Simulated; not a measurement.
# Ga2Se2 bilayer (AB) in a perpendicular field, part 2 of 4

Wanted: the out-of-plane response of the Ga2Se2 bilayer (AB). A positive field points along +c.

Plane-wave DFT, RPBE-D3(BJ), built-in PAW (the session's first sound run).

So far. Step 2 (Relaxing the slab): The lattice constant a goes from 3.822 to 3.575 Å.

## (3) Single point, field 0

A sawtooth potential applies the field, turning back in the middle of the vacuum. With the dipole correction the typed value is the field outside the slab. The induced dipole is small, so the SCF threshold is tight.

The cell differs from the one that the last finished run ended in (c 48.276 → 30.194 Å).

Input file input.yaml:

```yaml
crystal:
  lattice:
    - [3.574819691, 0.0, 0.0]
    - [-1.7874098455, 3.0958846663, 0.0]
    - [0.0, 0.0, 30.19434596]
  atoms:
    - { symbol: Se, position: [0.3333333333, 0.6666666667, 0.2980690495] }
    - { symbol: Ga, position: [0.0, 0.0, 0.3391765195] }
    - { symbol: Ga, position: [0.0, 0.0, 0.4180362492] }
    - { symbol: Se, position: [0.3333333333, 0.6666666667, 0.4589850274] }
    - { symbol: Se, position: [0.6666666667, 0.3333333333, 0.5408132579] }
    - { symbol: Ga, position: [0.3333333333, 0.6666666667, 0.5819501456] }
    - { symbol: Ga, position: [0.3333333333, 0.6666666667, 0.6608223375] }
    - { symbol: Se, position: [0.6666666667, 0.3333333333, 0.7019309505] }
kpoints:
  mp_grid: { grid: [12, 12, 1] }
  band_path:
    path: [[0, 0, 0], [0.5, 0, 0], [0.33333333, 0.33333333, 0], [0, 0, 0]]
    npoints: 16
hamiltonian:
  xc: rpbe
  dispersion: d3bj
scf:
  occupations: { method: fermi_dirac, width: 0.02585 }
  convergence: { dr2_threshold: 1.0e-10 }
efield:
  axis: 3
  dipole_correction: true
  ramp_position: 0.97
  ramp_width: 0.06
  amplitude: 0
output:
  dos: { projected: true, e_range: [-6, 5] }
  bader: true
  write_potential: true
  write_density: true
  volumetric_format: npy
  elf: true
```

Started as:

```sh
$ dft run input.yaml --threads 8 --pin off --max-ram 12288MiB --backend cpu --events-out ev --progress --plain --runs-dir out
```

Numbers of over 12 decimals in the logs are rounded to 6 here.

Output:

```text
[...]
Crystal: 8 atoms, lattice volume = 334.168 Å³
Basis set: ecut = 420 eV, 6443 PW (Γ)
Bands: 70, of which v1, the nominal top of the filled ones, is band 58 counted from 1 (57 counted from 0)
Symmetry: 6 space group operations
[...]
k-points: 19 of 144 (time reversal used)
[...]
SCF iter   1: F=—  HF=-37069.503830 eV  |F-HF|=—  |Δ(HF+E_count)|=         —  Δρ=2.05e-3  dr2=1.72e-2  ethr=1.77e-3  p=-0.005 e·Å  D=-2.71e-3 V/Å  ΔV_dip=0.08 eV  dr2_dipole=3.02e-3  V_vac-E_F(+/−)=4.52/4.44 eV  ⟨swp⟩=7.1  Hψ=5578  notcnv=0  defer=9
efield: sawtooth ramp at fractional position 0.9700 (set: `efield.ramp_position`, or a place that a band, a saddle search or an elastic batch's reference lends), width 0.0600; the density the first Hamiltonian is built on has a dipole p = -0.005 e·Å; the dipole correction subtracts the counter field D = -2.71e-3 V/Å, which shifts the + side's vacuum level by +0.08 eV against the − side's; the planar-averaged density in the ramp window peaks in size at 1.7e-5 e/Å³
[...]
SCF iter   2: F=—  HF=-37069.502233 eV  |F-HF|=—  |Δ(HF+E_count)|=   1.60e-3  Δρ=9.40e-4  dr2=1.21e-2  ethr=1.48e-5  p=0.018 e·Å  D=9.61e-3 V/Å  ΔV_dip=-0.29 eV  dr2_dipole=5.65e-3  V_vac-E_F(+/−)=4.28/4.57 eV  ⟨swp⟩=2.4  Hψ=2490  notcnv=0  defer=138
[...]
SCF iter  14: F=-37069.501228 eV  HF=-37069.501228 eV  |F-HF|=1.09e-10  |Δ(HF+E_count)|=  2.18e-11  Δρ=7.27e-8  dr2=5.52e-11  ethr=1.00e-12  p=0.005 e·Å  D=2.84e-3 V/Å  ΔV_dip=-0.09 eV  dr2_dipole=2.83e-11  V_vac-E_F(+/−)=4.29/4.38 eV  ⟨swp⟩=1.8  Hψ=3047  notcnv=0
SCF 1 converged in 14 iterations: F = -37069.501228 eV  dr2 = 5.52e-11
[...]
NSCF: frozen V_eff on 49 k-points
efield: sawtooth ramp at fractional position 0.9700 (kept from the solve that this one continues, or follows in the run), width 0.0600; the density the first Hamiltonian is built on has a dipole p = 0.005 e·Å; the dipole correction subtracts the counter field D = 2.84e-3 V/Å, which shifts the + side's vacuum level by -0.09 eV against the − side's; the planar-averaged density in the ramp window peaks in size at 8.6e-6 e/Å³
WARN: The output density's exchange-correlation potential varies sharply where the density is thin. Do not read a vacuum level from v_tot or v_xc, or from such a field of the output density. On a cell that repeats whose density bears no net charge and no dipole along the vacuum's axis use v_es (v_loc + v_h of the components); under efield.dipole_correction with no amplitude use v_es + v_field, which holds any externa [...]
SCF converged after 14 iterations
Free energy (F): -37069.501228 eV
[...]
Internal energy: -37069.501228 eV  (E = F + TS)
E sigma→0 (E₀):  -37069.501228 eV
Fermi energy:    2.848618 eV
Dipole field:    D = 0.002830 V/Å  (p = 0.005225 e·Å, saw-weighted, corrected)
Work function:   Φ+ = 4.2929 eV   Φ− = 4.3784 eV
Levels:          The Fermi level and band energies are counted from a zero that moves with the ramp; work functions are not
[...]
--- Band table (eV; the first three rows and the last of 19) ---
  k-point 0: bands = [... 54 lower, 1.5438, 1.6264, 1.6264, 1.9023, 4.4277, 5.1595, 5.6156, 5.6342, ... 8 higher]
  k-point 1: bands = [... 54 lower, 1.3341, 1.4138, 1.5137, 2.0486, 4.9211, 5.4522, 5.8924, 6.0485, ... 8 higher]
  k-point 2: bands = [... 54 lower, 1.0015, 1.0810, 1.2280, 1.9742, 5.1910, 5.3491, 5.4899, 5.8569, ... 8 higher]
  k-point 18: bands = [... 54 lower, -0.3673, -0.2256, -0.1108, 0.2697, 3.6077, 3.9261, 5.1124, 5.1275, ... 8 higher]
--- Bader charges: 8 sites ---
  site symbol  charge [e]  shift [e]
     0     Se     -0.6897     0.0019
     1     Ga      0.6905     0.0019
     2     Ga      0.6745     0.0019
     3     Se     -0.6799     0.0019
     4     Se     -0.6721     0.0018
     5     Ga      0.6748     0.0018
     6     Ga      0.6921     0.0019
     7     Se     -0.6900     0.0019
  estimated error of the sums over rays = 3.4e-4 e
```

Run time: 27 s. Hardware: 8 threads of Arm Neoverse V2, shared host; peak memory 1.8 GiB.

This step gave:

- gap on the k-mesh: 1.559 eV
- dipole along the normal: 0.005225 e·Å
- gap along the path: 1.542 eV
- smallest direct gap along the path: 2.525 eV
- step between the vacuum levels: -0.08544 eV
- ionisation energy, upper face: 5.076 eV
- electron affinity, upper face: 3.534 eV
- ionisation energy, lower face: 5.161 eV
- gap, the smaller of path and mesh: 1.542 eV

The electron's electrostatic potential energy less the Fermi level oscillates, so the rows of the table below give means over windows of 2 Å about each position, cut where the curve ends. Its maxima inside the range that stand out by 2 % of the span (Å: eV): 11.5: -3.03, 15.1: -2.17, 18.7: -3.11. Its minima: 9.6: -5.22, 13.3: -5.35, 16.9: -5.42, 20.5: -5.31.

Running mean over a fixed 2.7 Å (it still follows the layers) of the planar mean; the ramp of the sawtooth is left out. Electron's electrostatic potential energy less the Fermi level against z; means over each step:

| z (Å) | electron's electrostatic potential energy less the Fermi level (eV) |
| --- | --- |
| 4 | 4.38 |
| 6 | 4.24 |
| 8 | 0.114 |
| 10 | -4.39 |
| 12 | -3.69 |
| 14 | -3.82 |
| 16 | -3.57 |
| 18 | -3.97 |
| 20 | -4.38 |
| 22 | -0.695 |
| 24 | 4.04 |
| 26 | 4.29 |

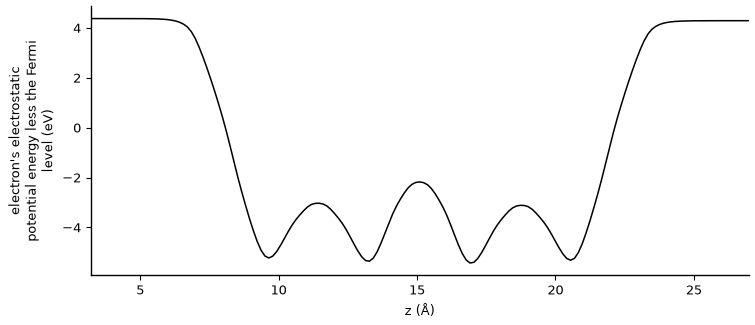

Electron's electrostatic potential energy less the Fermi level, plotted against z.

The density of states has structure finer than the step of the table below, so its rows give means over 0.5 eV, whole bins alone (the curve runs from -6 to 2.74 eV). Peaks (eV: height): -4.65: 9.90, -3.46: 9.29, -3.24: 9.89, -3.05: 11.5, -2.72: 10.0, -1.78: 9.11, 2.30: 8.02.

Table of density of states by energy, zero at the Fermi level of the run, which the smearing sets inside the gap; means over each step:

```
energy (eV)  density of states (states/eV a cell)
       -5.5                                  3.52
       -5.0                                  2.95
       -4.5                                  4.09
       -4.0                                  5.01
       -3.5                                  5.30
       -3.0                                  7.23
       -2.5                                  6.76
       -2.0                                  4.86
       -1.5                                  2.09
       -1.0                                 0.816
       -0.5                                     0
        0.0                                     0
        0.5                                     0
        1.0                                  2.11
        1.5                                  3.17
        2.0                                  4.70
```

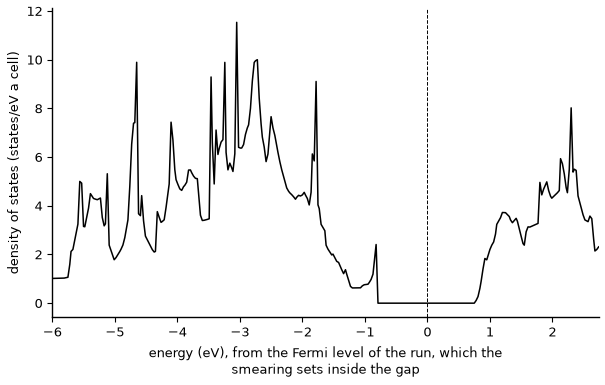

Density of states against energy.

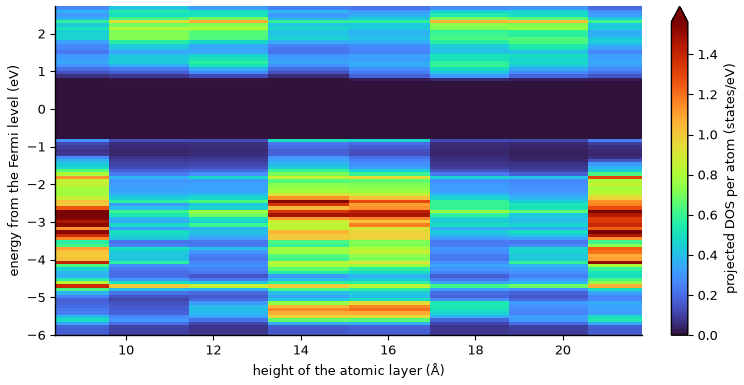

Projected DOS per atom over height of the atomic layer and energy from the Fermi level. Layers: Se Ga Ga Se Se Ga Ga Se from below.

The electronic bands at the labelled points (eV, zero at the Fermi level of the run, which the smearing sets inside the gap):

```csv
point,band 55,band 56,band 57,band 58,band 59,band 60,band 61,band 62
Γ,-1.30,-1.22,-1.22,-0.95,1.58,2.31,2.77,2.79
M,-2.81,-2.81,-2.61,-2.58,0.82,0.88,1.56,1.79
K,-3.22,-3.07,-2.96,-2.58,0.76,1.08,2.26,2.28
Γ,-1.30,-1.22,-1.22,-0.95,1.58,2.31,2.77,2.79
```

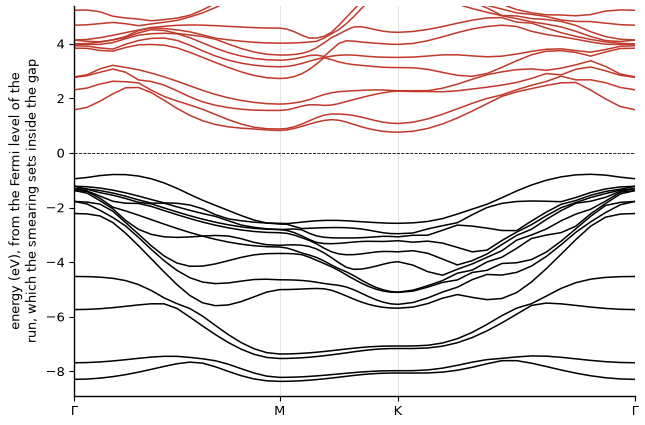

Electronic bands along the path; lines of filled and empty bands in two colours.

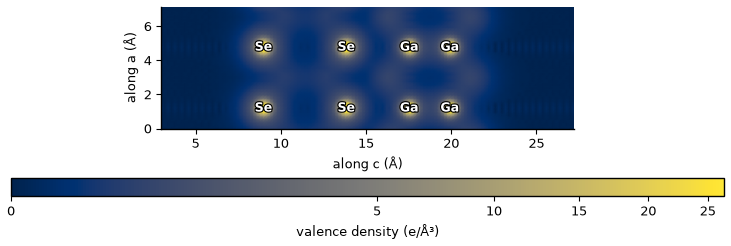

Valence density in the ca plane at fractional y = 0.667, with atoms of Se and Ga within 0.2 Å of it. It is the smooth field of the valence electrons, not physical close to the nuclei. The colour scale is stretched toward low values. The far vacuum is left out of the map.

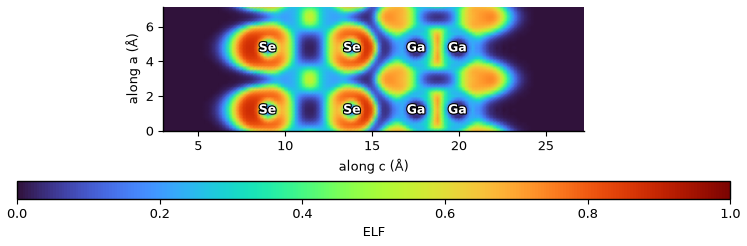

ELF in the ca plane at fractional y = 0.667, with atoms of Se and Ga within 0.2 Å of it. It is the smooth field of the valence electrons, not physical close to the nuclei. The far vacuum is left out of the map.

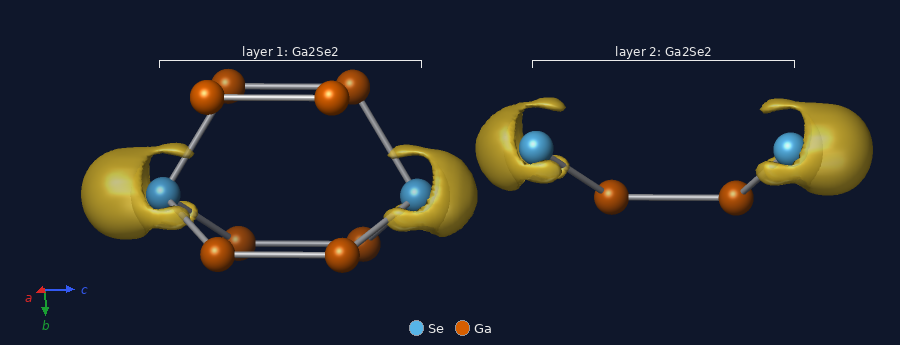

Surface of ELF = 0.8.

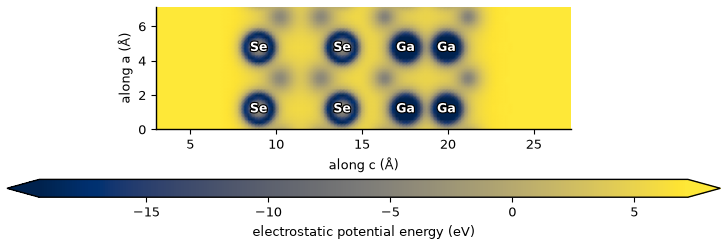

Electrostatic potential energy in the ca plane at fractional y = 0.667, with atoms of Se and Ga within 0.2 Å of it. With pseudopotentials it is smooth inside the atoms' cores, unlike the true potential. The far vacuum is left out of the map.

The gap is 1.54 eV, with the valence edge 5.08 eV and the conduction edge 3.53 eV under the upper vacuum level.

## (4) Single point, field 0.1 V/Å

input.yaml, as its differences from that of step 3:

```diff
@@ -30,6 +30,4 @@
   ramp_width: 0.06
-  amplitude: 0
+  amplitude: 0.1
 output:
-  dos: { projected: true, e_range: [-6, 5] }
-  bader: true
   write_potential: true
@@ -37,2 +35 @@
   volumetric_format: npy
-  elf: true
```

Output:

```text
[...]
Crystal: 8 atoms, lattice volume = 334.168 Å³
Basis set: ecut = 420 eV, 6443 PW (Γ)
Bands: 70, of which v1, the nominal top of the filled ones, is band 58 counted from 1 (57 counted from 0)
Symmetry: 6 space group operations
[...]
k-points: 19 of 144 (time reversal used)
[...]
k-point 0: bands = [... 54 lower, 1.5435, 1.6118, 1.6118, 1.9018, 4.4245, 5.1671, 5.6055, 5.6347, ... 8 higher]
  k-point 1: bands = [... 54 lower, 1.3481, 1.4060, 1.5043, 2.0475, 4.9190, 5.4525, 5.9021, 6.0345, ... 8 higher]
  k-point 2: bands = [... 54 lower, 1.0051, 1.0692, 1.2224, 1.9719, 5.2002, 5.3615, 5.4609, 5.8616, ... 8 higher]
  k-point 18: bands = [... 54 lower, -0.4026, -0.2608, -0.0750, 0.2729, 3.6360, 3.8911, 5.1056, 5.1382, ... 8 higher]
[key lines of the parts left out:]
SCF converged after 17 iterations
Free energy (F): -37069.505880 eV
Fermi energy:    2.859842 eV
Dipole field:    D = 0.047544 V/Å  (p = 0.087801 e·Å, saw-weighted, corrected)
```

Run time: 17 s. Hardware: 8 threads; peak memory 1.6 GiB; 2.2 min of CPU time.

The dipole is 0.0878 e·Å, 0.0826 e·Å from its value without field, and the gap 1.572 eV.

## (5) Atoms held, field -0.1 V/Å

input.yaml, as its differences from that of step 4:

```diff
@@ -30,3 +30,3 @@
   ramp_width: 0.06
-  amplitude: 0.1
+  amplitude: -0.1
 output:
```

Output:

```text
[...]
Crystal: 8 atoms, lattice volume = 334.168 Å³
Basis set: ecut = 420 eV, 6443 PW (Γ)
Bands: 70, of which v1, the nominal top of the filled ones, is band 58 counted from 1 (57 counted from 0)
Symmetry: 6 space group operations
[...]
k-points: 19 of 144 (time reversal used)
[...]
k-point 0: bands = [... 54 lower, 1.5523, 1.6625, 1.6625, 1.9036, 4.4235, 5.1475, 5.6081, 5.6555, ... 8 higher]
  k-point 1: bands = [... 54 lower, 1.2912, 1.4325, 1.5404, 2.0506, 4.9117, 5.4517, 5.8740, 6.0700, ... 8 higher]
  k-point 2: bands = [... 54 lower, 0.9986, 1.1091, 1.2437, 1.9777, 5.1667, 5.3374, 5.5200, 5.8564, ... 8 higher]
  k-point 18: bands = [... 54 lower, -0.3343, -0.1911, -0.1458, 0.2692, 3.5779, 3.9599, 5.0844, 5.1482, ... 8 higher]
[key lines of the parts left out:]
SCF converged after 16 iterations
Free energy (F): -37069.504833 eV
Fermi energy:    2.835884 eV
Dipole field:    D = -0.041881 V/Å  (p = -0.077342 e·Å, saw-weighted, corrected)
```

Wall time 17 s (8 threads); peak memory 1.6 GiB.

The dipole is -0.0773 e·Å, -0.0826 e·Å from its value without field, and the gap 1.510 eV.

## (6) Atoms held, field 0.2 V/Å

input.yaml, as its differences from that of step 5:

```diff
@@ -30,3 +30,3 @@
   ramp_width: 0.06
-  amplitude: -0.1
+  amplitude: 0.2
 output:
```

Output:

```text
[...]
Crystal: 8 atoms, lattice volume = 334.168 Å³
Basis set: ecut = 420 eV, 6443 PW (Γ)
Bands: 70, of which v1, the nominal top of the filled ones, is band 58 counted from 1 (57 counted from 0)
Symmetry: 6 space group operations
[...]
k-points: 19 of 144 (time reversal used)
[...]
k-point 0: bands = [... 54 lower, 1.5518, 1.6303, 1.6303, 1.9023, 4.4139, 5.1691, 5.5875, 5.6474, ... 8 higher]
  k-point 1: bands = [... 54 lower, 1.3149, 1.4248, 1.5145, 2.0471, 4.9050, 5.4521, 5.8975, 6.0310, ... 8 higher]
  k-point 2: bands = [... 54 lower, 1.0035, 1.0932, 1.2269, 1.9706, 5.1914, 5.3729, 5.4370, 5.8701, ... 8 higher]
  k-point 18: bands = [... 54 lower, -0.4396, -0.2969, -0.0384, 0.2782, 3.6628, 3.8551, 5.0827, 5.1618, ... 8 higher]
[key lines of the parts left out:]
SCF converged after 16 iterations
Free energy (F): -37069.518790 eV
Fermi energy:    2.868084 eV
Dipole field:    D = 0.092271 V/Å  (p = 0.170400 e·Å, saw-weighted, corrected)
```

It took 17 s on 8 threads; peak memory 1.6 GiB; 2.2 min of CPU time.

The dipole is 0.170 e·Å, 0.165 e·Å from its value without field, and the gap 1.599 eV.

## (7) Atoms held, field -0.2 V/Å

input.yaml, as its differences from that of step 6:

```diff
@@ -30,3 +30,3 @@
   ramp_width: 0.06
-  amplitude: 0.2
+  amplitude: -0.2
 output:
```

Output:

```text
[...]
Crystal: 8 atoms, lattice volume = 334.168 Å³
Basis set: ecut = 420 eV, 6443 PW (Γ)
Bands: 70, of which v1, the nominal top of the filled ones, is band 58 counted from 1 (57 counted from 0)
Symmetry: 6 space group operations
[...]
k-points: 19 of 144 (time reversal used)
[...]
k-point 0: bands = [... 54 lower, 1.5591, 1.7070, 1.7070, 1.9059, 4.4118, 5.1309, 5.5998, 5.6812, ... 8 higher]
  k-point 1: bands = [... 54 lower, 1.2422, 1.4447, 1.5788, 2.0532, 4.8905, 5.4494, 5.8515, 6.0853, ... 8 higher]
  k-point 2: bands = [... 54 lower, 0.9945, 1.1316, 1.2702, 1.9823, 5.1304, 5.3241, 5.5494, 5.8600, ... 8 higher]
  k-point 18: bands = [... 54 lower, -0.3040, -0.1798, -0.1574, 0.2717, 3.5467, 3.9926, 5.0544, 5.1675, ... 8 higher]
[key lines of the parts left out:]
SCF converged after 16 iterations
Free energy (F): -37069.516696 eV
Fermi energy:    2.822341 eV
Dipole field:    D = -0.086606 V/Å  (p = -0.159937 e·Å, saw-weighted, corrected)
```

Run time: 17 s. Hardware: 8 threads; peak memory 1.6 GiB; 2.2 min of CPU time.

The dipole is -0.160 e·Å, -0.165 e·Å from its value without field, and the gap 1.476 eV.

## (8) Atoms held, field 0.35 V/Å

input.yaml, as its differences from that of step 7:

```diff
@@ -30,4 +30,6 @@
   ramp_width: 0.06
-  amplitude: -0.2
+  amplitude: 0.35
 output:
+  dos: { projected: true, e_range: [-6, 5] }
+  bader: true
   write_potential: true
@@ -35 +37,2 @@
   volumetric_format: npy
+  elf: true
```

Output:

```text
[...]
Crystal: 8 atoms, lattice volume = 334.168 Å³
Basis set: ecut = 420 eV, 6443 PW (Γ)
Bands: 70, of which v1, the nominal top of the filled ones, is band 58 counted from 1 (57 counted from 0)
Symmetry: 6 space group operations
[...]
k-points: 19 of 144 (time reversal used)
[...]
--- Bader charges: 8 sites ---
  site symbol  charge [e]  shift [e]
     0     Se     -0.7090     0.0018
     1     Ga      0.6862     0.0018
     2     Ga      0.6775     0.0019
     3     Se     -0.6705     0.0019
     4     Se     -0.6811     0.0018
     5     Ga      0.6713     0.0018
     6     Ga      0.6962     0.0019
     7     Se     -0.6705     0.0019
  estimated error of the sums over rays = 3.5e-4 e
[key lines of the parts left out:]
SCF converged after 16 iterations
Free energy (F): -37069.553645 eV
Fermi energy:    2.870680 eV
Dipole field:    D = 0.159394 V/Å  (p = 0.294357 e·Å, saw-weighted, corrected)
```

Wall time 28 s (8 threads); peak memory 1.8 GiB; 3.5 min of CPU time.

The dipole is 0.294 e·Å, 0.289 e·Å from its value without field, and the gap 1.610 eV.

(Continued in part 3 of 4.)

[Logs are printed without paths, hosts, clocks, repeated set-up lines and the standing remarks that a program may print on its own settings, such as how far it seeks lower states.]

[Hosts, paths, dates, database ids (printed as entryN), source tags and the programs' standing remarks are cut or masked in the printed files.]

[Maps of the electrostatic potential energy from the program leave out the sawtooth potential of an applied field or a dipole correction, so their vacuum need not be flat; planar profiles and work functions include it.]
